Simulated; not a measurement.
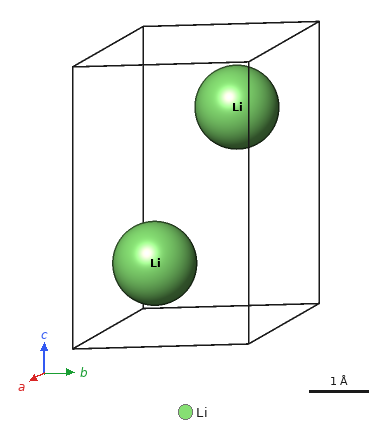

Spheres-only drawing of the structure, looking slightly off an axis. The outline marks the conventional unit cell.

Li, space group P6_3/mmc (No. 194), a = 3.05 Å, b = 3.05 Å, c = 5.02 Å, α = 90.00°, β = 90.00°, γ = 120.00°.

Level of theory: DFT PBE, scalar-relativistic, plane waves, PAW. Settings were a basis cut at 420 eV, k-points about 0.12 Å⁻¹ apart, Gaussian smearing of 0.1 eV, no spin polarisation.

Classify it as metallic or gapped, with the value.

A metal: bands cross the Fermi level.

Which way would the volume go on relaxing?

The computed pressure is 0.0 GPa, close to zero.

The structure comes from a random cell made by a generator, so it need not be a real form of the element. Earlier steps of the study may have refined or changed the cell and positions. It was run through an electronic-structure code as a DFT input.

Run time: the PBE single point behind this (2 atoms in its input) needed 99 s on one thread of Intel Xeon 6975P-C (Granite Rapids), with a peak memory of 0.64 GiB. The host was shared, and the program was a development build.
